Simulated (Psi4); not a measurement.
**SnH4O: excited-state calculation**

System: SnH4O (Sn(OH)H3), SMILES [H][Sn]([H])([H])[OH].
Method: TDDFT (PBE0)/def2-SVP, RKS, core potentials def2 (Psi4 1.11).

The geometry comes from this level: GFN2-xTB.

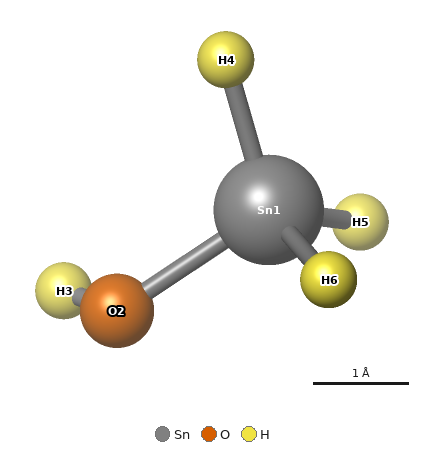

*The structure as given in the input (ball-and-stick view, seen at a tilt; atoms are numbered from 1 in the order of the input). Sticks mark near contacts.*

Bond lengths as drawn: H–O 0.95 Å, H–Sn 1.64 to 1.67 Å and O–Sn 1.94 Å.

**Results in brief**

```tsv
quantity	value
outcome	converged
total energy	−291.753676 hartree
basis functions	60
HOMO	−7.91 eV
LUMO	−0.03 eV
dipole moment	1.66 D
lowest excitation	6.21 eV
hardware	1 thread of Intel Xeon @ 2.50GHz (Skylake/Cascade Lake), 16 GiB of memory available, shared host
wall time	7.2 s
peak memory	0.27 GiB
```

**Input file (h4osn.inp)**
```python
memory 1.6 GB

molecule molecule1 {
  Sn    -0.060220    -0.114290    -0.493920
  O     -0.069620    -0.117330     1.444490
  H      0.329190     0.619730     1.899900
  H      1.521950    -0.114420    -1.016810
  H     -0.865380     1.244450    -1.025730
  H     -0.855920    -1.518130    -0.807930
  symmetry c1
}

set basis def2-SVP
set reference rks
set puream true
set scf_type pk
set dft_radial_points 35
set dft_spherical_points 110
set save_jk true

from psi4.driver.procrouting.response.scf_response import tdscf_excitations
e, wfn = energy('pbe0', return_wfn=True)
states = tdscf_excitations(wfn, states=4, tda=False)
print_variables()
```

Launched with:
```bash
psi4 h4osn.inp h4osn.out -n 1
```

**What the program printed**
```
Psi4 1.11 release

   => Loading Basis Set <=

    Name: DEF2-SVP
    Role: ORBITAL
    Keyword: BASIS

    !!!  WARNING: ECP capability is in beta. Please check occupations closely.  !!!

         ---------------------------------------------------------
                                   SCF
                              RKS Reference
                        1 Threads,   1525 MiB Core
         ---------------------------------------------------------

  ==> Geometry <==

    Molecular point group: c1
    Full point group: C1

    Geometry (in Angstrom), charge = 0, multiplicity = 1:

       Center              X                  Y                   Z               Mass
    ------------   -----------------  -----------------  -----------------  -----------------
         SN          -0.001595592263    -0.004613467945    -0.228958740445   119.902201630000
         O           -0.010995592263    -0.007653467945     1.709451259555    15.994914619570
         H            0.387814407737     0.729406532055     2.164861259555     1.007825032230
         H            1.580574407737    -0.004743467945    -0.751848740445     1.007825032230
         H           -0.806755592263     1.354126532055    -0.760768740445     1.007825032230
         H           -0.797295592263    -1.408453467945    -0.542968740445     1.007825032230

  Running in c1 symmetry.

  Rotational constants: A =      2.02538  B =      0.26744  C =      0.26442 [cm^-1]
  Rotational constants: A =  60719.44412  B =   8017.55890  C =   7927.21093 [MHz]
  Nuclear repulsion =   83.600143485588603

  Charge       = 0
  Multiplicity = 1
  Electrons    = 34
  Nalpha       = 17
  Nbeta        = 17

  ==> Algorithm <==

  SCF Algorithm Type is PK.
  DIIS enabled.
  MOM disabled.
  Fractional occupation disabled.
  Guess Type is SAD.
  Energy threshold   = 1.00e-06
  Density threshold  = 1.00e-06
  Integral threshold = 1.00e-12

  ==> Primary Basis <==

  Basis Set: DEF2-SVP
    Blend: DEF2-SVP
    Number of shells: 28
    Number of basis functions: 60
    Number of Cartesian functions: 63
    Spherical Harmonics?: true
    Max angular momentum: 2

  Core potential: DEF2-SVP
    Number of shells: 4
    Number of ECP primitives: 18
    Number of ECP core electrons: 28
    Max angular momentum: 3

  ==> DFT Potential <==

   => LibXC <=

    Version 7.1.2

   => Composite Functional: PBE0 <=

    PBE0 Hyb-GGA Exchange-Correlation Functional

    Deriv               =              1
    GGA                 =           TRUE
    Meta                =          FALSE

    Exchange Hybrid     =           TRUE
    MP2 Hybrid          =          FALSE

   => Exchange Functionals <=

    0.7500   Perdew, Burke & Ernzerhof

   => Exact (HF) Exchange <=

    0.2500               HF

   => Correlation Functionals <=

    1.0000   Perdew, Burke & Ernzerhof

   => LibXC Density Thresholds  <==

    XC_HYB_GGA_XC_PBEH:  1.00E-15

   => Molecular Quadrature <=

    Radial Scheme          =       TREUTLER
    Pruning Scheme         =           NONE
    Nuclear Scheme         =       TREUTLER

    Blocking Scheme        =         OCTREE
    BS radius alpha        =              1
    Pruning alpha          =              1
    Radial Points          =             35
    Spherical Points       =            110
    Total Points           =          22533
    Total Blocks           =            232
    Max Points             =            254
    Max Functions          =             60
    Weights Tolerance      =       1.00E-15

  ==> Integral Setup <==

  Using in-core PK algorithm.
   Calculation information:
      Number of atoms:                   6
      Number of AO shells:              28
      Number of primitives:             55
      Number of atomic orbitals:        63
      Number of basis functions:        60

      Integral cutoff                 1.00e-12
      Number of threads:                 1

  Performing in-core PK
  Using 3350730 doubles for integral storage.
  We computed 82273 shell quartets total.
  Whereas there are 82621 unique shell quartets.

  ==> DiskJK: Disk-Based J/K Matrices <==

    J tasked:                  Yes
    K tasked:                  Yes
    wK tasked:                  No
    Memory [MiB]:             1107
    Schwarz Cutoff:          1E-12

  Cached 100.0% of DFT collocation blocks in 0.036 [GiB].

  Minimum eigenvalue in the overlap matrix is 2.2355843964E-02.
  Reciprocal condition number of the overlap matrix is 5.4385431957E-03.
    Using symmetric orthogonalization.

  ==> Pre-Iterations <==

  SCF Guess: Superposition of Atomic Densities via on-the-fly atomic UHF (no occupation information).

   -------------------------
    Irrep   Nso     Nmo
   -------------------------
     A         60      60
   -------------------------
    Total      60      60
   -------------------------

  ==> Iterations <==

                        Total Energy        Delta E     RMS |[F,P]|

   @RKS iter SAD:  -290.16055323295086   -2.90161e+02   0.00000e+00
   @RKS iter   1:  -291.53683985554147   -1.37629e+00   1.21575e-02 DIIS/ADIIS
   @RKS iter   2:  -290.92616867914109    6.10671e-01   2.27375e-02 DIIS/ADIIS
   @RKS iter   3:  -291.74862440934584   -8.22456e-01   1.66616e-03 DIIS/ADIIS
   @RKS iter   4:  -291.75314415806446   -4.51975e-03   6.00337e-04 DIIS/ADIIS
   @RKS iter   5:  -291.75365833063512   -5.14173e-04   9.42847e-05 DIIS
   @RKS iter   6:  -291.75367617047624   -1.78398e-05   1.44323e-05 DIIS
   @RKS iter   7:  -291.75367649222960   -3.21753e-07   1.45884e-06 DIIS
   @RKS iter   8:  -291.75367649686217   -4.63257e-09   1.81837e-07 DIIS
  Energy and wave function converged.

  ==> Post-Iterations <==

   Electrons on quadrature grid:
      Ntotal   =   33.9999054092 ; deviation = -9.459e-05

    Orbital Energies [Eh]
    ---------------------

    Doubly Occupied:

       1A    -19.181772     2A     -5.149686     3A     -3.484125
       4A     -3.481972     5A     -3.481661     6A     -1.068507
       7A     -1.050510     8A     -1.049918     9A     -1.045173
      10A     -1.045117    11A     -0.949461    12A     -0.551923
      13A     -0.448806    14A     -0.358078    15A     -0.353485
      16A     -0.317560    17A     -0.290592

    Virtual:

      18A     -0.001050    19A      0.047348    20A      0.065989
      21A      0.070752    22A      0.116943    23A      0.195172
      24A      0.218345    25A      0.223302    26A      0.298970
      27A      0.344946    28A      0.352462    29A      0.450434
      30A      0.454862    31A      0.519521    32A      0.667234
      33A      0.731104    34A      0.771009    35A      0.781041
      36A      1.035536    37A      1.051132    38A      1.141397
      39A      1.277798    40A      1.363412    41A      1.431804
      42A      1.492726    43A      1.543638    44A      1.569435
      45A      1.667264    46A      1.693198    47A      1.742391
      48A      1.785632    49A      1.940697    50A      1.971774
      51A      2.278669    52A      2.702911    53A      2.788396
      54A      3.011329    55A      3.018304    56A      3.755949
      57A     14.870581    58A     14.925477    59A     15.300266
      60A     51.919223

    Final Occupation by Irrep:
              A
    DOCC [    17 ]
    NA   [    17 ]
    NB   [    17 ]

  @RKS Final Energy:  -291.75367649686217

   => Energetics <=

    Nuclear Repulsion Energy =             83.6001434855886032
    One-Electron Energy =                -649.0455315640515437
    Two-Electron Energy =                 295.0976512469978843
    DFT Exchange-Correlation Energy =     -21.4059396653971739
    Empirical Dispersion Energy =           0.0000000000000000
    VV10 Nonlocal Energy =                  0.0000000000000000
    Total Energy =                       -291.7536764968621696

Computation Completed

Properties will be evaluated at   0.000000,   0.000000,   0.000000 [a0]

Properties computed using the SCF density matrix

 Multipole Moments:

 ------------------------------------------------------------------------------------
     Multipole            Electronic (a.u.)      Nuclear  (a.u.)        Total (a.u.)
 ------------------------------------------------------------------------------------

 L = 1.  Multiply by 2.5417464519 to convert [e a0] to [Debye]
 Dipole X            :         -0.2144710            0.4559340            0.2414630
 Dipole Y            :         -0.5161321            0.9592478            0.4431157
 Dipole Z            :        -16.9437226           16.5309326           -0.4127900
 Magnitude           :                                                    0.6519597

 ------------------------------------------------------------------------------------

	total time  =          2 seconds =       0.03 minutes

******************************************************************************************
**********                               WARNING                                **********
**********       The names of excited state variables changed between 1.5       **********
**********     and 1.6. For a quick solution, remove the symmetry specifier     **********
**********   from the variable name. For full details, see 'Notes on Psivars'   **********
**********                        in the documentation.                         **********
******************************************************************************************

         ---------------------------------------------------------
                         TDSCF excitation energies
         ---------------------------------------------------------

  ==> Options <==

     Residual threshold  : 1.0000e-04
     Initial guess       : denominators
     Reference           : RHF
     Solver type         : RPA (Hamiltonian)

  ==> Requested Excitations <==

      4 singlet states with A symmetry

  ==> Seeking the lowest 4 singlet states with A symmetry

                        Generalized Hamiltonian Solver

  ==> Options <==

    Max number of iterations        = 60
    Eigenvector tolerance           = 1.0000e-04
    Max number of expansion vectors = 800

  => Iterations <=
                              Max[D[value]]     Max[|R|]   # vectors
  HamiltonianSolver iter   1:   3.05420e-01  1.46849e-01     16
  HamiltonianSolver iter   2:   6.40282e-03  4.60860e-02     24
  HamiltonianSolver iter   3:   3.56678e-04  1.77428e-02     32
  HamiltonianSolver iter   4:   3.38960e-05  5.27365e-03     40
  HamiltonianSolver iter   5:   3.59550e-06  1.79931e-03     48
  HamiltonianSolver iter   6:   3.00574e-07  5.70306e-04     56
  HamiltonianSolver iter   7:   2.63612e-08  1.88614e-04     62
  HamiltonianSolver iter   8:   1.78275e-09  6.23841e-05     66      Converged

******************************************************************************************
**********                               WARNING                                **********
**********  Length-gauge rotatory strengths are **NOT** gauge-origin invariant  **********
******************************************************************************************

                                    Excitation Energy         Total Energy        Oscillator Strength             Rotatory Strength
     #   Sym: GS->ES (Trans)        au              eV              au          au (length)    au (velocity)    au (length)    au (velocity)
    ---- -------------------- --------------- --------------- --------------- --------------- --------------- --------------- ---------------
     1        A->A (1 A)       0.22827         6.21156        -291.52541       0.0086          0.0318         -0.0007         -0.0011
     2        A->A (1 A)       0.26568         7.22955        -291.48800       0.0531          0.0855         -0.0003         -0.0001
     3        A->A (1 A)       0.29394         7.99862        -291.45973       0.0540          0.0678          0.0010          0.0013
     4        A->A (1 A)       0.30313         8.24854        -291.45055       0.0379          0.0583          0.0044          0.0056

Contributing excitations and de-excitations
Only contributions with abs(coeff) > 1.00e-01 will be printed:

Excited State    1 (1 A):   0.22827 au   199.60 nm f = 0.0086
  Sums of squares: Xssq =  1.000686e+00; Yssq =  6.857713e-04; Xssq - Yssq =  1.000000e+00
     17a  ->  18a    -0.988722 (97.757%)
     17a  ->  19a    -0.112355 ( 1.262%)

Excited State    2 (1 A):   0.26568 au   171.50 nm f = 0.0531
  Sums of squares: Xssq =  1.001665e+00; Yssq =  1.664809e-03; Xssq - Yssq =  1.000000e+00
     16a  ->  18a     0.969730 (94.038%)
     17a  ->  21a     0.179754 ( 3.231%)

Excited State    3 (1 A):   0.29394 au   155.01 nm f = 0.0540
  Sums of squares: Xssq =  1.001120e+00; Yssq =  1.120150e-03; Xssq - Yssq =  1.000000e+00
     14a  ->  18a    -0.342365 (11.721%)
     14a  ->  19a    -0.149173 ( 2.225%)
     16a  ->  21a     0.117181 ( 1.373%)
     17a  ->  18a    -0.131845 ( 1.738%)
     17a  ->  19a     0.886750 (78.633%)
     17a  ->  20a     0.192489 ( 3.705%)

Excited State    4 (1 A):   0.30313 au   150.31 nm f = 0.0379
  Sums of squares: Xssq =  1.000736e+00; Yssq =  7.356669e-04; Xssq - Yssq =  1.000000e+00
     15a  ->  18a     0.874012 (76.390%)
     16a  ->  19a    -0.134509 ( 1.809%)
     17a  ->  21a    -0.451773 (20.410%)

******************************************************************************************
**********                               WARNING                                **********
**********       The names of excited state variables changed between 1.5       **********
**********     and 1.6. For a quick solution, remove the symmetry specifier     **********
**********   from the variable name. For full details, see 'Notes on Psivars'   **********
**********                        in the documentation.                         **********
******************************************************************************************

  Variable Map:
  ----------------------------------------------------------------------------
  "CURRENT ENERGY"              =>    -291.753676496862
  "CURRENT REFERENCE ENERGY"    =>    -291.753676496862
  "DD SOLVATION ENERGY"         =>       0.000000000000
  "DFT FUNCTIONAL TOTAL ENERGY" =>    -291.753676496862
  "DFT TOTAL ENERGY"            =>    -291.753676496862
  "DFT VV10 ENERGY"             =>       0.000000000000
  "DFT XC ENERGY"               =>     -21.405939665397
  "GRID ELECTRONS ALPHA"        =>      16.999952704596
  "GRID ELECTRONS BETA"         =>      16.999952704596
  "GRID ELECTRONS TOTAL"        =>      33.999905409192
  "NUCLEAR REPULSION ENERGY"    =>      83.600143485589
  "ONE-ELECTRON ENERGY"         =>    -649.045531564052
  "PCM POLARIZATION ENERGY"     =>       0.000000000000
  "PE ENERGY"                   =>       0.000000000000
  "SCF ITERATION ENERGY"        =>    -291.753676496862
  "SCF ITERATIONS"              =>       8.000000000000
  "SCF TOTAL ENERGY"            =>    -291.753676496862
  "TWO-ELECTRON ENERGY"         =>     295.097651246998
  "XC GRID RADIAL POINTS"       =>      35.000000000000
  "XC GRID SPHERICAL POINTS"    =>     110.000000000000
  "XC GRID TOTAL POINTS"        =>   22533.000000000000

  Array Variable Map:
  ----------------------------------------------------------------------------
  "CURRENT DIPOLE"              =>       0.241462975719 ... -0.412789990291 1 by 3
  "SCF DIPOLE"                  =>       0.241462975719 ... -0.412789990291 1 by 3
  "SCF TOTAL ENERGIES"          =>    -290.160553232951 ... -291.753676496862 1 by 9

    Psi4 run time: 0:00:05.91
```

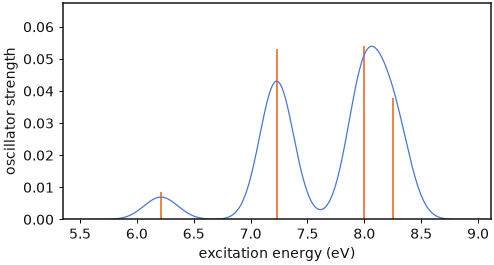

*Computed excitations as sticks (degenerate states added up, dark ones marked on the axis), with a Gaussian envelope of 0.35 eV full width at half maximum, scaled to the tallest.*

Of the 4 states the lowest lies at 6.21 eV (f = 0.009); the strongest line is at 8.00 eV, or 155 nm (f = 0.054).

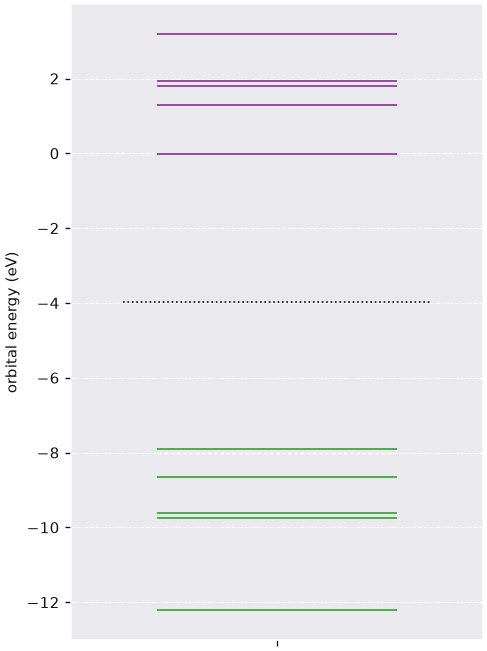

*Orbital energies near the frontier; the dotted line parts filled from empty levels, and levels within 0.02 eV of each other stand side by side.*

Highest filled −7.91 eV, lowest empty −0.03 eV, 7.88 eV apart.
